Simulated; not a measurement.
# YSe: single-point calculation

The run: single-point calculation of YSe (Fm-3m, 2 atoms in the cell). Method and program: DFT PBE + D3(BJ) with three-body term, scalar-relativistic, plane waves, PAW, no spin polarisation.

It belongs to a series of runs on one base structure; here: volume 23.500 Å³/atom. Figures and captions count atoms from 1; the log counts them from 0 in places.

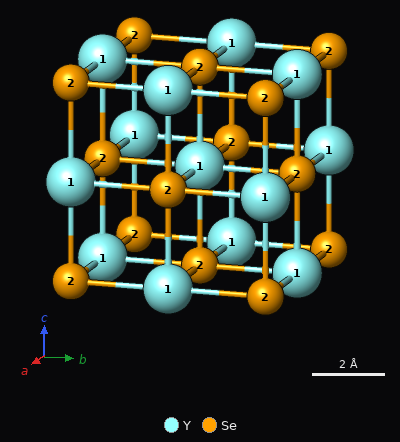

*The input geometry (ball-and-stick view of the cell 4 times as large as that of the calculation, set on its symmetry axes, seen slightly off an axis; atoms are numbered from 1 in the order of the input). An atom can appear more than once, as a periodic image.*

Near neighbours in the periodic cell (some may lie outside the picture): Y has 6 Se at 2.86 Å; Se has 6 Y at 2.86 Å.

**Key numbers**

```tsv
quantity	value
outcome	converged
space group (tolerance 0.01 Å)	Fm-3m (225)
electrons treated	27
free energy	−9322.0865 eV
dispersion energy	−0.7945 eV
Fermi energy	12.865 eV
gap on the k-point mesh	none (metallic)
pressure	−0.78 GPa
largest force (length of the vector)	under 0.001 eV/Å
hardware	4 threads of Arm Neoverse V1, 24 GiB of memory available, shared host
wall time	0.54 s (CPU time 1.6 s)
peak memory	0.33 GiB
```

**The input**
```yaml
crystal:
  lattice:
    - [0.0, 2.8643450381, 2.8643450381]
    - [2.8643450381, 0.0, 2.8643450381]
    - [2.8643450381, 2.8643450381, 0.0]
  atoms:
    - { symbol: "Y", position: [0.5, 0.5, 0.5] }
    - { symbol: Se, position: [0.0, 0.0, 0.0] }
basis:
  ecutwfc: 420
  ecutrho_ratio: 4
kpoints:
  mp_grid: { grid: [8, 8, 8] }
hamiltonian:
  xc: pbe
  dispersion: d3bjatm
scf:
  occupations: { method: gaussian, width: 0.05 }
output:
  forces: true
  stress: true
  eigenvalues: true
```

Launched with:
```bash
dft run input.yaml --threads 4 --pin off --max-ram 8192MiB --backend cpu --events-out ev --progress --plain --runs-dir out
```

**The program's output**
```
Engine: dft, aarch64-unknown-linux-gnu
Pseudopotentials: kind: paw
Pseudopotential: Y, paw, valence charge 11, recommended cutoff 420 eV (normal), Y.paw
Pseudopotential: Se, paw, valence charge 16, recommended cutoff 420 eV (normal), Se.paw
Functional definition: PBE
  parameter kappa = 0.804
  parameter beta = 0.06672455060314922
  exchange = pbe_x(kappa = kappa, mu = beta*pi^2/3)
  correlation = pbe_c(beta = beta)
Crystal: 2 atoms, lattice volume = 47.001 Å³
Basis set: ecut = 420 eV, 941 PW (Γ), exchange–correlation on 60×60×60 points (8 copies of the dense FFT grid, shifted against one another)
Bands: 18, of which v1, the nominal top of the filled ones, is band 14 counted from 1 (13 counted from 0)
Symmetry: 48 space group operations
Space group: Fm-3m (ITA 225), of the structure as read, at distance tolerance 3.6e-5 Å
k-points: 29 of 512
Non-local potential: Y, projectors of the file, l = 0: 3, l = 1: 2, l = 2: 2, l = 3: 1
Non-local potential: Se, projectors of the file, l = 0: 2, l = 1: 2, l = 2: 3, l = 3: 1
PAW form: soft (Blöchl's): semilocal exchange-correlation on the pseudo side does not see the compensation charge
PAW one-centre angular grid: Y, 590 points (default); XC on 64 Gauss nodes
PAW one-centre angular grid: Se, 590 points (default); XC on 64 Gauss nodes
Initial density: superposition of atomic densities (neutral atoms: chi_scale 0, normalization atom), corrected by the library's trained network
Initial wavefunctions: pseudopotential atomic-orbital guess
Functional: x = pbe(κ = 0.804, μ = 0.2195149727645171), c = pbe(β = 0.06672455060314922)
SCF iter   1: F=—  HF=-9322.087241 eV  |F-HF|=—  |Δ(HF+E_count)|=         —  Δρ=6.48e-4  dr2=2.02e-4  ethr=1.77e-3  ⟨swp⟩=5.8  Hψ=2439  notcnv=0
preconditioner: auto → none  [insulator: Δε(μ)=0.095 eV  Ē_g=8.841 eV  σ=0.050 eV  W_gap=0.52  n_scr=14 (ndim 8)  ℏωp=16.2 eV  f_vac=0.000  D(μ)=2.00/eV (n_scr^D=14)  ε∞_Penn≈4.4]
SCF iter   2: F=—  HF=-9322.086529 eV  |F-HF|=—  |Δ(HF+E_count)|=   7.11e-4  Δρ=4.11e-4  dr2=1.05e-4  ethr=7.48e-7  ⟨swp⟩=2.4  Hψ=1024  notcnv=0
SCF iter   3: F=—  HF=-9322.086509 eV  |F-HF|=—  |Δ(HF+E_count)|=   2.01e-5  Δρ=2.07e-4  dr2=1.35e-5  ethr=3.89e-7  ⟨swp⟩=2.0  Hψ=636  notcnv=0
SCF iter   4: F=—  HF=-9322.086524 eV  |F-HF|=—  |Δ(HF+E_count)|=   1.50e-5  Δρ=5.86e-5  dr2=2.31e-6  ethr=5.02e-8  ⟨swp⟩=2.0  Hψ=646  notcnv=0
SCF iter   5: F=—  HF=-9322.086524 eV  |F-HF|=—  |Δ(HF+E_count)|=   4.90e-7  Δρ=2.18e-5  dr2=3.14e-7  ethr=8.57e-9  ⟨swp⟩=2.1  Hψ=624  notcnv=0
SCF iter   6: F=-9322.086524 eV  HF=-9322.086524 eV  |F-HF|=5.09e-11  |Δ(HF+E_count)|=   8.87e-8  Δρ=3.67e-6  dr2=4.47e-9  ethr=3.70e-10  ⟨swp⟩=5.2  Hψ=1833  notcnv=0
SCF 1 converged in 6 iterations: F = -9322.086524 eV  dr2 = 4.47e-9
  greatest PAW one-centre occupation: 1.000 electrons in one spin orbital (limit 2), on the Se atom at site 1 (counted from 0), in its partial waves of l = 2
SCF converged after 6 iterations
Free energy (F): -9322.086524 eV
Harris-Foulkes:  -9322.086524 eV  (|F-HF|=5.09e-11)
Internal energy: -9322.084015 eV  (E = F + TS)
E sigma→0 (E₀):  -9322.085269 eV
Entropy (-TS):   -0.002509 eV (-1.254 meV/atom)
Fermi energy:    12.864623 eV
--- Per-component energies (eV) ---
  E_band       = -431.256939
  E_kinetic    = 427.919645
  E_local      = -2885.235223  (includes V_loc(G=0)·N_el)
  E_nonlocal   = -546.446305
  E_hartree    = 1353.508236
  E_xc         = -280.104334
  E_vxc        = -300.815578  (∫ρ·V_xc dr)
  E_paw        = -4736.468268  (= ΣΔE_a)
  E_vpaw       = 166.306536  (= ΣTr[D̂ρ^β])
  E_aug_tail   = -0.000572  (compensation charges beyond the density's cutoff)
  E_ewald      = -2654.462721
  E_disp       = -0.794473  (pairwise vdW)
  E_smearing   = -0.002509  (= −TS)
  E_closure    = -0.000000  (closes the sum)
  Σ components = -9322.086524   (vs F -9322.086524, Δ=0.00e0)
--- Forces (eV/Å), atoms counted from 1 ---
  atom   1  Y      0.00000000    -0.00000000    -0.00000000
  atom   2  Se    -0.00000000     0.00000000     0.00000000
  max |Σ_I F_I| component: 3.15e-29 eV/Å
--- Stress (GPa, compression-positive) ---
       -0.775452      -0.000000      -0.000000
       -0.000000      -0.775452      -0.000000
       -0.000000      -0.000000      -0.775452
  P = ⅓ Tr σ = -0.7755 GPa (-7.755 kbar)
--- Band table (eV; the first three rows and the last of 29) ---
  k-point 0: bands = ["-36.1420", "-36.1420", "-36.1306", "-36.1306", "-36.1306", "-30.7683", "-10.7386", "-10.7386", "-10.7386", "-2.2975", "9.8555", "9.8555", "9.8555", "12.6791", "12.6791", "12.6791", "13.4544", "13.4544"]
  k-point 1: bands = ["-36.1420", "-36.1420", "-36.1306", "-36.1305", "-36.1305", "-30.7659", "-10.7828", "-10.7411", "-10.7411", "-2.1563", "8.9412", "9.4195", "9.4195", "12.8239", "12.9565", "12.9565", "14.1456", "14.1456"]
  k-point 2: bands = ["-36.1420", "-36.1420", "-36.1305", "-36.1305", "-36.1305", "-30.7602", "-10.8862", "-10.7472", "-10.7472", "-1.7991", "7.5091", "8.6996", "8.6996", "13.0976", "13.6427", "13.6427", "15.6963", "15.6963"]
  k-point 28: bands = ["-36.1426", "-36.1420", "-36.1304", "-36.1304", "-36.1302", "-30.7458", "-10.8808", "-10.8808", "-10.8378", "-1.4952", "7.7146", "7.8088", "7.8088", "13.7146", "13.7146", "15.1971", "15.7895", "16.0685"]
```
